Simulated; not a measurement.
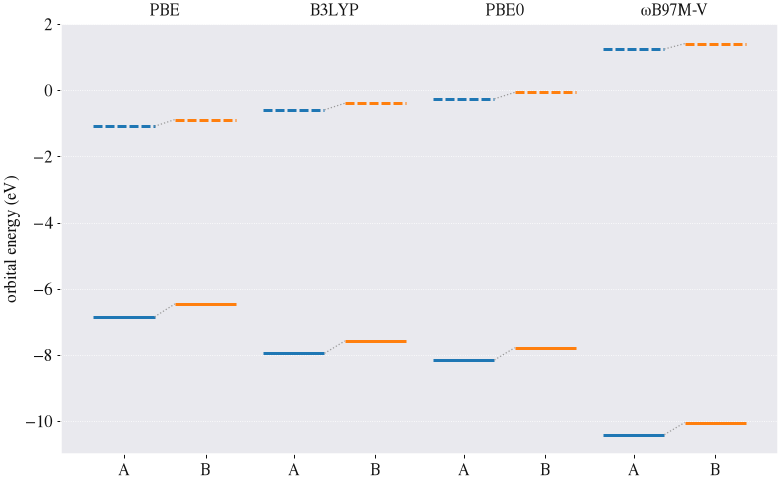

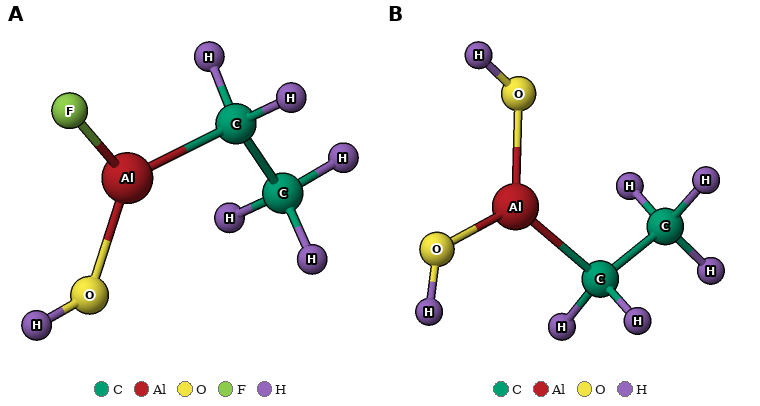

One change: A, C₂H₆AlFO (SMILES C[CH2][Al]([OH])[F]), becomes B, C₂H₇AlO₂ (SMILES C[CH2][Al]([OH])[OH]). F on Al is replaced by OH. HOMO (solid) and LUMO (dashed) computed in def2-TZVPP at PBE0-D4/def2-TZVP geometries, both minima by their frequencies, gas phase. Empty levels above zero depend strongly on the basis.

Question: What does the change do to HOMO and LUMO?

Answer: PBE: the HOMO rises by 0.39 eV, the LUMO rises by 0.20 eV, and the separation goes from 5.76 to 5.57 eV. B3LYP: the HOMO rises by 0.37 eV, the LUMO rises by 0.20 eV, and the separation goes from 7.36 to 7.19 eV. PBE0: the HOMO rises by 0.37 eV, the LUMO rises by 0.20 eV, and the separation goes from 7.90 to 7.72 eV. ωB97M-V: the HOMO rises by 0.37 eV, the LUMO rises by 0.16 eV, and the separation goes from 11.66 to 11.45 eV.

Question: Do the functionals agree on the effect?

Answer: They agree on the direction for both levels; the HOMO shift lies between 0.37 and 0.39 eV and the LUMO shift between 0.16 and 0.20 eV, while the separations themselves differ by up to 5.9 eV between functionals.

Known limits of this run: one conformer of each flexible molecule.
